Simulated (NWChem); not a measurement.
# CH$_{9}$BOSn: single-point calculation

System: CH$_{9}$BOSn.
Method: SVWN5/3-21G, RKS (NWChem 7.3.0).

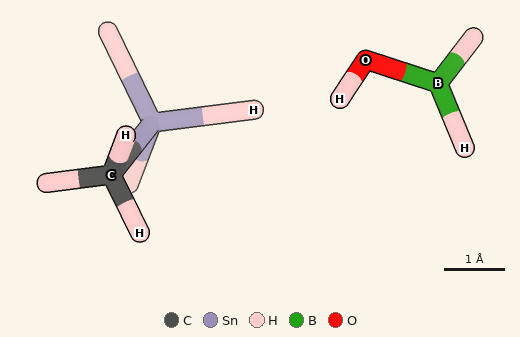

The structure (stick view, seen at an oblique angle). Sticks mark near contacts.

**The input**
```
start ch9bosn
memory stack 880 mb heap 220 mb global 1100 mb

geometry units angstroms noautosym nocenter noautoz
  C     1.082990    0.374540   -0.103610
  Sn   -0.930910   -0.321960    0.089090
  H     1.288990    0.634840   -1.141810
  H     1.777790   -0.404060    0.210990
  H     1.233090    1.256340    0.519290
  H    -2.023510    0.893940   -0.410510
  H    -1.168210   -1.709260   -0.880810
  H    -1.260210   -0.724360    1.717390
  B    -0.598010   -1.673550    4.917030
  O     0.054920   -1.987610    3.780620
  H    -1.483270   -2.405690    5.250520
  H    -0.290890   -0.699990    5.551050
  H     0.755360   -1.369090    3.557610
end

basis spherical bse
  * library 3-21G
end

dft
  xc slater vwn_5
  grid fine
  convergence energy 1e-08
  iterations 100
  mulliken
  print low
end

task dft energy
```

Launch command:
```bash
nwchem ch9bosn.nw > ch9bosn.out
```

**Output**
```
Northwest Computational Chemistry Package (NWChem) 7.3.0
             --------------------------------------------------------

           Job information
           ---------------

    nwchem branch   = 7.3.0
    use scalapack   = T
    input           = ch9bosn.nw
    prefix          = ch9bosn.
    data base       = ./ch9bosn.db
    status          = startup
    nproc           =        1

           Memory information
           ------------------

    heap     =     28835834 doubles =      220.0 Mbytes
    stack    =    115343359 doubles =      880.0 Mbytes
    global   =    144179200 doubles =     1100.0 Mbytes (distinct from heap & stack)
    total    =    288358393 doubles =     2200.0 Mbytes
    verify   = yes
    hardfail = no

           Directory information
           ---------------------

  0 permanent = .
  0 scratch   = .

                                NWChem Input Module
                                -------------------

 Scaling coordinates for geometry "geometry" by  1.889725989
 (inverse scale =  0.529177249)

                             Geometry "geometry" -> ""
                             -------------------------

 Output coordinates in angstroms (scale by  1.889725989 to convert to a.u.)

  No.       Tag          Charge          X              Y              Z
 ---- ---------------- ---------- -------------- -------------- --------------
    1 C                    6.0000     1.08299000     0.37454000    -0.10361000
    2 Sn                  50.0000    -0.93091000    -0.32196000     0.08909000
    3 H                    1.0000     1.28899000     0.63484000    -1.14181000
    4 H                    1.0000     1.77779000    -0.40406000     0.21099000
    5 H                    1.0000     1.23309000     1.25634000     0.51929000
    6 H                    1.0000    -2.02351000     0.89394000    -0.41051000
    7 H                    1.0000    -1.16821000    -1.70926000    -0.88081000
    8 H                    1.0000    -1.26021000    -0.72436000     1.71739000
    9 B                    5.0000    -0.59801000    -1.67355000     4.91703000
   10 O                    8.0000     0.05492000    -1.98761000     3.78062000
   11 H                    1.0000    -1.48327000    -2.40569000     5.25052000
   12 H                    1.0000    -0.29089000    -0.69999000     5.55105000
   13 H                    1.0000     0.75536000    -1.36909000     3.55761000

      Atomic Mass
      -----------

      C                 12.000000
      Sn               117.901800
      H                  1.007825
      B                 11.009310
      O                 15.994910

 Effective nuclear repulsion energy (a.u.)     308.8480991351

            Nuclear Dipole moment (a.u.)
            ----------------------------
        X                 Y               Z
 ---------------- ---------------- ----------------
   -82.7116246640   -80.5906151117   138.0192934183

            XYZ format geometry
            -------------------
    13
 geometry
 C                     1.08299000     0.37454000    -0.10361000
 Sn                   -0.93091000    -0.32196000     0.08909000
 H                     1.28899000     0.63484000    -1.14181000
 H                     1.77779000    -0.40406000     0.21099000
 H                     1.23309000     1.25634000     0.51929000
 H                    -2.02351000     0.89394000    -0.41051000
 H                    -1.16821000    -1.70926000    -0.88081000
 H                    -1.26021000    -0.72436000     1.71739000
 B                    -0.59801000    -1.67355000     4.91703000
 O                     0.05492000    -1.98761000     3.78062000
 H                    -1.48327000    -2.40569000     5.25052000
 H                    -0.29089000    -0.69999000     5.55105000
 H                     0.75536000    -1.36909000     3.55761000

 ==============================================================================
                                internuclear distances
 ------------------------------------------------------------------------------
       center one      |      center two      | atomic units |  angstroms
 ------------------------------------------------------------------------------
    2 Sn               |   1 C                |     4.04332  |     2.13964
    3 H                |   1 C                |     2.05976  |     1.08998
    4 H                |   1 C                |     2.05966  |     1.08993
    5 H                |   1 C                |     2.05981  |     1.09000
    6 H                |   2 Sn               |     3.23015  |     1.70932
    7 H                |   2 Sn               |     3.23006  |     1.70927
    8 H                |   2 Sn               |     3.23012  |     1.70931
   10 O                |   9 B                |     2.54684  |     1.34773
   11 H                |   9 B                |     2.26052  |     1.19621
   12 H                |   9 B                |     2.27092  |     1.20172
   13 H                |  10 O                |     1.81543  |     0.96069
 ------------------------------------------------------------------------------
                         number of included internuclear distances:         11
 ==============================================================================

 ==============================================================================
                                 internuclear angles
 ------------------------------------------------------------------------------
        center 1       |       center 2       |       center 3       |  degrees
 ------------------------------------------------------------------------------
    2 Sn               |   1 C                |   3 H                |   109.96
    2 Sn               |   1 C                |   4 H                |   109.97
    2 Sn               |   1 C                |   5 H                |   109.97
    3 H                |   1 C                |   4 H                |   108.97
    3 H                |   1 C                |   5 H                |   108.97
    4 H                |   1 C                |   5 H                |   108.98
    1 C                |   2 Sn               |   6 H                |   110.11
    1 C                |   2 Sn               |   7 H                |   110.11
    1 C                |   2 Sn               |   8 H                |   110.11
    6 H                |   2 Sn               |   7 H                |   108.83
    6 H                |   2 Sn               |   8 H                |   108.83
    7 H                |   2 Sn               |   8 H                |   108.83
   10 O                |   9 B                |  11 H                |   116.81
   10 O                |   9 B                |  12 H                |   120.65
   11 H                |   9 B                |  12 H                |   122.54
    9 B                |  10 O                |  13 H                |   113.51
 ------------------------------------------------------------------------------
                            number of included internuclear angles:         16
 ==============================================================================

 Summary of "ao basis" -> "" (spherical)
 ------------------------------------------------------------------------------
       Tag                 Description            Shells   Functions and Types
 ---------------- ------------------------------  ------  ---------------------
 *                           3-21G                    on all atoms

                                 NWChem DFT Module
                                 -----------------

                      Basis "ao basis" -> "ao basis" (spherical)
                      -----
  [basis functions not shown]

 Summary of "ao basis" -> "ao basis" (spherical)
 ------------------------------------------------------------------------------
       Tag                 Description            Shells   Functions and Types
 ---------------- ------------------------------  ------  ---------------------
 C                           3-21G                   5        9   3s2p
 Sn                          3-21G                  13       31   6s5p2d
 H                           3-21G                   2        2   2s
 B                           3-21G                   5        9   3s2p
 O                           3-21G                   5        9   3s2p

  Caching 1-el integrals
   Time after variat. SCF:      0.4

     ---------------------------------------------
      Total Density - Mulliken Population Analysis
     ---------------------------------------------

    Atom       Charge   Shell Charges
 -----------   ------   -------------------------------------------------------
    1 C    6     7.19   1.99  0.40  1.62  1.19  1.99
    2 Sn  50    49.11   2.00  2.00  6.00  2.00  6.00  2.00  5.94  0.76  1.28  0.49  0.68 10.00  9.98
    3 H    1     0.73   0.41  0.32
    4 H    1     0.73   0.41  0.32
    5 H    1     0.73   0.41  0.32
    6 H    1     1.17   0.38  0.79
    7 H    1     1.17   0.38  0.79
    8 H    1     1.17   0.38  0.79
    9 B    5     4.53   1.99  0.45  0.95  0.66  0.48
   10 O    8     8.86   1.99  0.44  2.27  1.41  2.75
   11 H    1     1.06   0.45  0.62
   12 H    1     1.07   0.44  0.62
   13 H    1     0.48   0.32  0.16
   Time prior to 1st pass:      0.4

           Memory utilization after 1st SCF pass:
           Heap Space remaining (MW):        0.00                 601
          Stack Space remaining (MW):      115.34           115342612

   convergence    iter        energy       DeltaE   RMS-Dens  Diis-err    time
 ---------------- ----- ----------------- --------- --------- ---------  ------
 d= 0,ls=0.0,diis     1  -6134.8041709097 -6.44D+03  1.94D-02  9.40D-01     3.3
 d= 0,ls=0.0,diis     2  -6134.6623573445  1.42D-01  1.41D-02  2.10D+00     4.6
 d= 0,ls=0.0,diis     3  -6134.8616400517 -1.99D-01  4.22D-03  2.76D-01     5.8
 d= 0,ls=0.0,diis     4  -6134.8859586143 -2.43D-02  1.66D-03  9.45D-03     7.1
 d= 0,ls=0.0,diis     5  -6134.8875237271 -1.57D-03  4.87D-04  1.60D-03     8.4
  Resetting Diis
 d= 0,ls=0.0,diis     6  -6134.8877140336 -1.90D-04  1.80D-04  2.07D-04     9.7
 d= 0,ls=0.0,diis     7  -6134.8877465570 -3.25D-05  5.69D-05  4.43D-06    10.8
 d= 0,ls=0.0,diis     8  -6134.8877445415  2.02D-06  3.49D-05  2.62D-05    12.0
 d= 0,ls=0.0,diis     9  -6134.8877470643 -2.52D-06  4.21D-06  4.56D-08    13.1
 d= 0,ls=0.0,diis    10  -6134.8877470722 -7.90D-09  1.06D-06  1.03D-08    14.2

         Total DFT energy =    -6134.887747072230
      One electron energy =    -9083.601760624359
           Coulomb energy =     2815.634337715572
    Exchange-Corr. energy =     -175.768423298500
 Nuclear repulsion energy =      308.848099135057

 Numeric. integr. density =       77.999997117734

     Total iterative time =     13.8s

     ---------------------------------------------
      Total Density - Mulliken Population Analysis
     ---------------------------------------------

    Atom       Charge   Shell Charges
 -----------   ------   -------------------------------------------------------
    1 C    6     6.95   1.98  0.36  1.66  1.16  1.79
    2 Sn  50    49.52   2.00  2.00  6.00  2.00  5.99  2.00  5.95  0.91  1.65  0.40  0.66 10.00  9.97
    3 H    1     0.76   0.44  0.32
    4 H    1     0.77   0.44  0.33
    5 H    1     0.76   0.44  0.32
    6 H    1     1.09   0.38  0.71
    7 H    1     1.08   0.38  0.70
    8 H    1     1.08   0.38  0.70
    9 B    5     4.95   1.98  0.41  1.28  0.63  0.65
   10 O    8     8.45   1.98  0.42  2.17  1.44  2.44
   11 H    1     0.98   0.44  0.55
   12 H    1     1.00   0.44  0.56
   13 H    1     0.61   0.42  0.18

     -------------------------------------------
      Total Density - Lowdin Population Analysis
     -------------------------------------------

    Atom       Charge   Shell Charges
 -----------   ------   -------------------------------------------------------
    1 C    6     6.57   1.97  0.42  1.57  0.64  1.97
    2 Sn  50    49.64   2.00  2.00  6.00  1.98  5.97  1.98  5.75  0.74  1.67  0.50  1.09 10.00  9.96
    3 H    1     0.87   0.44  0.43
    4 H    1     0.87   0.44  0.43
    5 H    1     0.87   0.44  0.43
    6 H    1     1.07   0.40  0.66
    7 H    1     1.06   0.40  0.66
    8 H    1     1.06   0.40  0.66
    9 B    5     5.12   1.97  0.42  1.24  0.53  0.95
   10 O    8     8.14   1.98  0.56  2.11  0.98  2.51
   11 H    1     1.00   0.44  0.56
   12 H    1     1.02   0.44  0.58
   13 H    1     0.72   0.43  0.29

 Task  times  cpu:       14.2s     wall:       14.2s
 Total times  cpu:       14.2s     wall:       14.2s
```

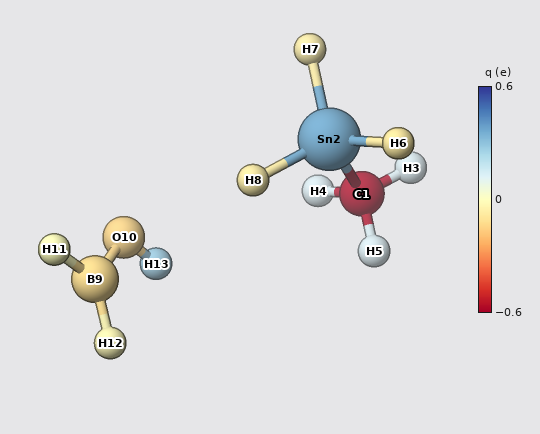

Löwdin charges, as the colour of each atom (ball-and-stick view, seen at a tilt; atoms are numbered from 1 in the order of the input). By element: C −0.57, Sn +0.36, H −0.07 to +0.28, B −0.12 and O −0.14 e.

**Summary**

| quantity | value |
| --- | --- |
| outcome | converged |
| total energy | −6134.887747 hartree |
| hardware | 1 thread of Intel Xeon @ 2.50GHz (Skylake/Cascade Lake), 64 GiB of memory available, shared host |
| wall time | 15 s |
| peak memory | 0.12 GiB |
